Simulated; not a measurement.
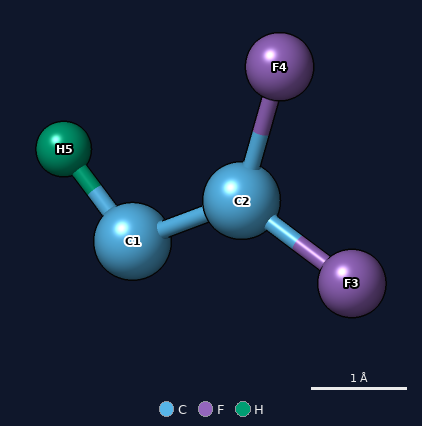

This is the input geometry for a relaxation of C₂HF₂ (charge −1). The picture is a ball-and-stick view, seen at a tilt.



Method: RKS PBE-D4/def2-SVPD.

The input:
```yaml
crystal:
  periodic: [false, false, false]
  atoms:
    - {symbol: C, position_ang: [0.147813, 1.184445, 0.189410]}
    - {symbol: C, position_ang: [0.169596, -0.272843, 0.140958]}
    - {symbol: F, position_ang: [1.091398, -1.211042, 0.932594]}
    - {symbol: F, position_ang: [-0.688248, -1.296148, -0.684499]}
    - {symbol: H, position_ang: [-0.720559, 1.595588, -0.578462]}
basis:
  gaussian: {orbitals: def2-SVPD}
total_charge: -1
hamiltonian: {xc: pbe, dispersion: d4}
relax: {f_tol: 0.03, max_steps: 250}
```

Command:
```bash
dft run in.yaml --threads 2 --pin off --events-out ev --progress --plain --max-ram 4352MiB
```

What does the optimiser find from here?

Over 6 geometry steps the energy falls by 105.0 kJ/mol. The largest force component goes from 4.7 to 0.011 eV/Å. The atom that moves furthest after the best rigid fit is F3 (0.18 Å). By element the largest moves are F 0.18 Å, H 0.17 Å, C 0.11 Å. Near-neighbour distances that change, for instance: C1–C2 1.458 → 1.316 Å, C2–F3 1.535 → 1.394 Å, C2–F4 1.570 → 1.444 Å, C1–H5 1.230 → 1.112 Å. Cost: 4 s on 2 threads of Intel Xeon 6975P-C, with other jobs on the host.

History of the run:

```csv
step,"E − E(0), kJ/mol","largest force component, eV/Å"
0,0.00,4.7166
1,-86.29,1.7405
2,-102.95,1.1064
3,-104.65,0.1520
4,-104.93,0.0917
5,-104.98,0.0420
6,-104.99,0.0105
```

The structure at the end:

```xyz
5

C     0.1342    1.0760    0.1718
C     0.1547   -0.2392    0.1296
F     0.9890   -1.0973    0.8449
F    -0.6275   -1.1906   -0.6247
H    -0.6504    1.4511   -0.5216
```

The end point in the same view:

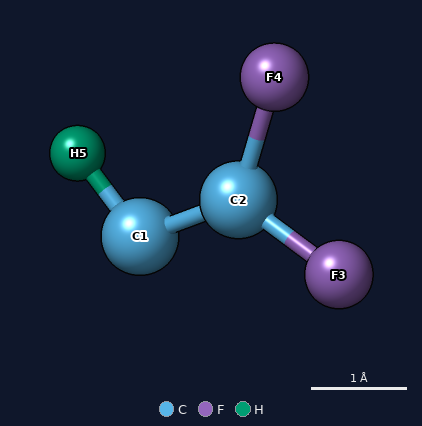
